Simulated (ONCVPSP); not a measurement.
**Pseudopotential generation, with input and output: Cu**

System: copper (Cu, Z = 29), core [Ar], reference valence 3d10 4s0.75 4p0.25, valence charge 11.
Method: ONCV potential, revPBE, scalar-relativistic, made with ONCVPSP 4.0.1.

The input:
```
# ATOM AND REFERENCE CONFIGURATION
# atsym  z   nc   nv     iexc    psfile
  Cu 29.00    5    3  -102130      upf
#
#   n    l    f
    1    0    2.00
    2    0    2.00
    2    1    6.00
    3    0    2.00
    3    1    6.00
    3    2   10.00
    4    0    0.75
    4    1    0.25
#
# PSEUDOPOTENTIAL AND OPTIMIZATION
# lmax
    2
#
#   l,   rc,      ep,       ncon, nbas, qcut
    0    2.05    0.00    4    9    3.40
    1    2.40    0.00    5    8    3.10
    2    1.02    0.00    5   10   11.50
#
# LOCAL POTENTIAL
# lloc, lpopt,  rc(5),   dvloc0
    2    5    1.02    0.00
#
# VANDERBILT-KLEINMAN-BYLANDER PROJECTORs
# l, nproj, debl
    0    2    1.60
    1    2    0.70
    2    0    3.30
#
# MODEL CORE CHARGE
# icmod, fcfact, rcfact
    0    0.00    0.00
#
# LOG DERIVATIVE ANALYSIS
# epsh1, epsh2, depsh
   -2.00    5.00    0.02
#
# OUTPUT GRID
# rlmax, drl
    6.00    0.01
#
# TEST CONFIGURATIONS
# ncnf
    4
# nvcnf
#   n    l    f
    3
    3    2   10.00
    4    0    1.00
    4    1    0.00
#
    3
    3    2   10.00
    4    0    0.00
    4    1    0.00
#
    3
    3    2    9.00
    4    0    0.00
    4    1    0.00
#
    3
    3    2   10.00
    4    0    0.50
    4    1    0.00
#
```

Hardware: 1 CPU thread, shared host.

Launched with:
```bash
oncvpsp.x < Cu.dat > Cu.out
```

Output (extracts):
```
ONCVPSP  (Optimized Norm-Conservinng Vanderbilt PSeudopotential)
scalar-relativistic version 4.0.1

#   n    l    f        energy (Ha)
    1    0    2.00    -3.2532145E+02
    2    0    2.00    -3.9069388E+01
    2    1    6.00    -3.3714987E+01
    3    0    2.00    -4.2385829E+00
    3    1    6.00    -2.6727271E+00
    3    2   10.00    -2.0486994E-01
    4    0    0.75    -1.8177654E-01
    4    1    0.25    -3.6052601E-02

Reference configufation results
  iterations    36
  all-electron total energy (Ha)   -1.65496385D+03

Begin loop to  construct optimized pseudo wave functions
and semi-local pseudopoentials for all angular momenta

   Wellstate for l =  0  n =  6
     eigenvalue =   1.4182
     asymptotic potential =   1.9182
     half-point radius =  4.9385

Calculating optimized projector #   1

 for l=   0

    Fraction of norm inside rc  0.256546
    Optimizing pswf for qcut=   3.40 a_B^-1,  ecut=   5.79 Ha
    Residual kinetic energy error=  3.81D-04 Ha

    Energy error per electron        Cutoff
         Ha          eV             Ha
         0.01000     0.27211        3.00
         0.00100     0.02721        5.03
         0.00010     0.00272       12.57
         0.00001     0.00027       51.17

Calculating optimized projector #   2

 for l=   0

    Fraction of norm inside rc  0.122541
    Optimizing pswf for qcut=   3.40 a_B^-1,  ecut=   5.79 Ha
    Residual kinetic energy error=  1.83D-03 Ha

    Energy error per electron        Cutoff
         Ha          eV             Ha
         0.01000     0.27211        4.64
         0.00100     0.02721        6.48
         0.00010     0.00272       19.32
         0.00001     0.00027       52.28

   Wellstate for l =  1  n =  5
     eigenvalue =   0.6639
     asymptotic potential =   1.1639
     half-point radius =  5.1452

Calculating optimized projector #   1

 for l=   1

    Fraction of norm inside rc  0.093315
    Optimizing pswf for qcut=   3.10 a_B^-1,  ecut=   4.82 Ha
    Residual kinetic energy error=  1.21D-04 Ha

    Energy error per electron        Cutoff
         Ha          eV             Ha
         0.01000     0.27211        0.64
         0.00100     0.02721        1.51
         0.00010     0.00272        5.09
         0.00001     0.00027       18.58

Calculating optimized projector #   2

 for l=   1

    Fraction of norm inside rc  0.256937
    Optimizing pswf for qcut=   3.10 a_B^-1,  ecut=   4.82 Ha
    Residual kinetic energy error=  1.50D-03 Ha

    Energy error per electron        Cutoff
         Ha          eV             Ha
         0.01000     0.27211        1.86
         0.00100     0.02721        7.04
         0.00010     0.00272       37.89
         0.00001     0.00027       45.18

Calculating optimized projector #   1

 for l=   2

    Fraction of norm inside rc  0.610429
    Optimizing pswf for qcut=  11.49 a_B^-1,  ecut=  65.97 Ha
    Residual kinetic energy error=  7.13D-03 Ha

    Energy error per electron        Cutoff
         Ha          eV             Ha
         0.01000     0.27211       63.64
         0.00100     0.02721      244.83
         0.00010     0.00272      364.70
         0.00001     0.00027      593.30

Construct Vanderbilt / Kleinmman-Bylander projectors

B matrix Hermiticity error, ll=   0
   1   2   -5.6459E-05

  Orthonormal projector coefficients  1.2238E+01  6.3220E-01

B matrix Hermiticity error, ll=   1
   1   2    1.2385E-05

  Orthonormal projector coefficients  8.0289E+00  9.8364E-01

Pseudoatom total energy  -48.876637

Diagnostic tests using Vanderbilt-Kleinman-Bylander pseudopotentials
  1 or more projectors used as specified by nproj input data

   l    rcore       rmatch      e in        delta e   norm test  slope test

   0   2.0560153   2.1184403  -0.1817765  -0.0000005   1.0000157   1.0000030
   0   2.0560153   2.1184403   1.4182235   0.0000004   1.0001686   1.0001686

   1   2.4020046   2.4749346  -0.0360526   0.0000002   1.0000089   1.0000065
   1   2.4020046   2.4749346   0.6639474   0.0000018   1.0000684   1.0000684

   2   1.0210866   1.0520890  -0.2048699  -0.0000012   1.0000011   1.0000067

 Testing for bound ghosts
   n   l    E NL Schr. Eq   E Basis Diag.   E Cutoff

       0                      -11.657770     82.00  WARNING - GHOST(-)
   1   0       -0.181777       -0.170202     82.00

       1                       -2.388555     52.01  WARNING - GHOST(-)
   2   1       -0.036052       -0.003426     52.01

 Testing for highly-localized positive-energy ghosts
       l    <radius>/rc     E Basis Diag.   E Cutoff

       0        0.854748        4.316367     82.00  WARNING - GHOST(+)

Test configuration 0

   n   l     f        eae           eps        diff
   1   0  2.0000 -325.32145204
   2   0  2.0000  -39.06938771
   2   1  6.0000  -33.71498717
   3   0  2.0000   -4.23858292
   3   1  6.0000   -2.67272712
   3   2 10.0000   -0.20486994   -0.20487112   -1.18D-06
   4   0  0.7500   -0.18177654   -0.18177702   -4.80D-07
   4   1  0.2500   -0.03605260   -0.03605238    2.19D-07

    Total energies and differences
      AE_ref= -1.65496385D+03  AE_tst= -1.65496385D+03  dif=  0.00D+00
      PS_ref= -4.88766371D+01  PS_tst= -4.88766371D+01  dif=  4.26D-14
      PSP excitation error= -4.26D-14

Test configuration 1

   n   l     f        eae           eps        diff
   1   0  2.0000 -325.29882710
   2   0  2.0000  -39.04825027
   2   1  6.0000  -33.69373310
   3   0  2.0000   -4.21593101
   3   1  6.0000   -2.64988291
   3   2 10.0000   -0.18220119   -0.18243551   -2.34D-04
   4   0  1.0000   -0.16568328   -0.16564182    4.15D-05

    Total energies and differences
      AE_ref= -1.65496385D+03  AE_tst= -1.65499954D+03  dif= -3.57D-02
      PS_ref= -4.88766371D+01  PS_tst= -4.89123140D+01  dif= -3.57D-02
      PSP excitation error= -1.73D-05

Test configuration 2

   n   l     f        eae           eps        diff
   1   0  2.0000 -325.61439668
   2   0  2.0000  -39.35407118
   2   1  6.0000  -34.00037652
   3   0  2.0000   -4.53092981
   3   1  6.0000   -2.96612688
   3   2 10.0000   -0.49731349   -0.49514455    2.17D-03

    Total energies and differences
      AE_ref= -1.65496385D+03  AE_tst= -1.65470500D+03  dif=  2.59D-01
      PS_ref= -4.88766371D+01  PS_tst= -4.86178654D+01  dif=  2.59D-01
      PSP excitation error=  7.60D-05

Test configuration 3

psatom: WARNING lschvkbb convergence error n,l,iter=   2   1   3
ea(ii),et,emin,emax -3.605238E-02 -3.965762E-02 -3.965762E-02 -3.965762E-02
run_config: WARNING for fully non-local PS atom, stg. 1
 WARNING no output for configuration 4

Test configuration 4

   n   l     f        eae           eps        diff
   1   0  2.0000 -325.44793118
   2   0  2.0000  -39.19302756
   2   1  6.0000  -33.83888009
   3   0  2.0000   -4.36490976
   3   1  6.0000   -2.79948190
   3   2 10.0000   -0.33166060   -0.33102740    6.33D-04
   4   0  0.5000   -0.29248984   -0.29251260   -2.28D-05

    Total energies and differences
      AE_ref= -1.65496385D+03  AE_tst= -1.65488548D+03  dif=  7.84D-02
      PS_ref= -4.88766371D+01  PS_tst= -4.87982843D+01  dif=  7.84D-02
      PSP excitation error=  2.20D-05
```

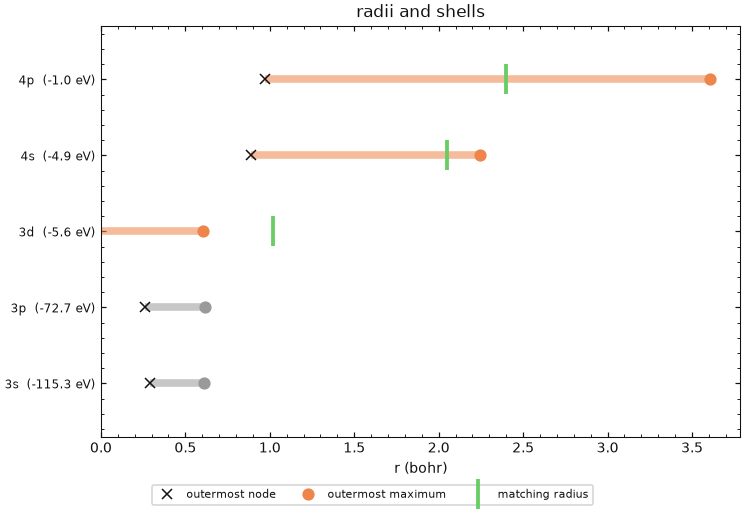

Outer shells of the all-electron reference atom: each bar runs from the outermost node (or the nucleus) to the outermost maximum of u(r); the tick is the radius chosen for the pseudo-wave. Shells without a tick have no pseudo-wave of their own. Levels, nodes and maxima are from ld1.x, scalar-relativistic.

- Radii against the shells: 3d: 1.02 bohr, outside the maximum; 4s: 2.05 bohr, between node and maximum; 4p: 2.40 bohr, between node and maximum.

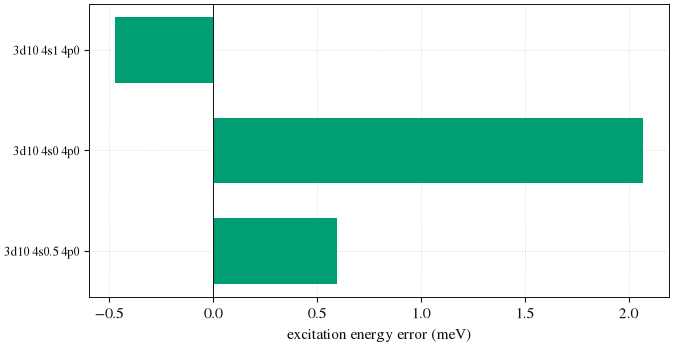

Errors, all-electron minus pseudo, of the energies of valence configurations relative to the unpolarised reference 3d10 4s0.75 4p0.25. Not all tests gave a result: 1 of 4 tests not solved.

- Worst configuration: 3d10 4s0 4p0 (charge +1): the error is +2.1 meV on an all-electron energy of +7.04 eV relative to the reference, or 0.029 %.
- Errors in meV: 3d10 4s1 4p0: -0.5; 3d10 4s0 4p0: +2.1; 3d10 4s0.5 4p0: +0.6.
- Configurations within 10 meV and within 50 meV: 3 and 3 of 3. The potential isn't sound: its ghost test gives GHOST(-) flagged for s at -317.2 eV, p at -65.0 eV; GHOST(+) flagged for s at 117.5 eV.

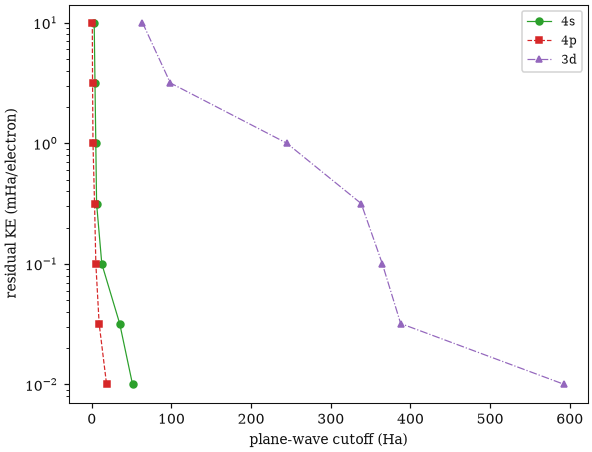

Residual kinetic energy of the pseudo-waves (the first of each channel, and further valence shells) beyond the plane-wave cutoff, as the generator prints it.

- Hardest wave at 1 mHa per electron: 3d, with rc = 1.02 bohr and qcut = 11.5 1/bohr. The optimisation minimises, but can't always remove, the kinetic energy above qcut²/2 = 66.1 Ha, and a larger rc would as a rule soften the wave at some cost in transferability.
- Cutoffs for 1 mHa per electron: 3d: 245 Ha; 4s: 5.0 Ha; 4p: 1.5 Ha.
- Cutoffs for the occupied states: 245 Ha for 1 mHa and 365 Ha for 0.1 mHa per electron. The first is set by 3d.

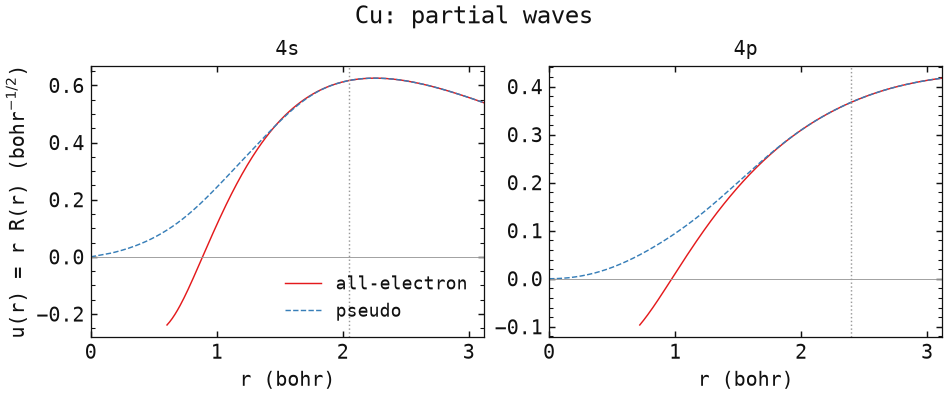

Partial waves u(r) = r R(r), all-electron (solid) and pseudo (dashed). Dotted lines mark the matching radii. The innermost oscillations of some all-electron curves aren't drawn. Pseudo-waves: 4s has no node; 4p has no node.

Summary:

- outcome: generated, with a ghost state
- cutoffs needed: 245 Ha and 365 Ha (the cutoffs at which the residual kinetic energy of the hardest occupied pseudo-wave falls to 1 and 0.1 mHa per electron)
- ghost test: GHOST(-) flagged for s at -317.2 eV, p at -65.0 eV; GHOST(+) flagged for s at 117.5 eV
- configuration tests: 1 of 4 tests not solved
- largest excitation error among the tests solved: +2.1 meV (all-electron minus pseudo) for 3d10 4s0 4p0
- range over which the phases arctan(r R′/R) at the test radius agree within 0.05 rad (a looser test near the poles than one of phase shifts): s: up to about 3.2 Ha; p: up to about 2.6 Ha; d: up to about 2.8 Ha; f: not judged, local potential alone
- wall time: 3 s

Notes:

The potential has a bound ghost state, so it can't be used as it stands. Warnings of the program, in the generation or the tests: psatom: WARNING lschvkbb convergence error n,l,iter= 2 1 3.
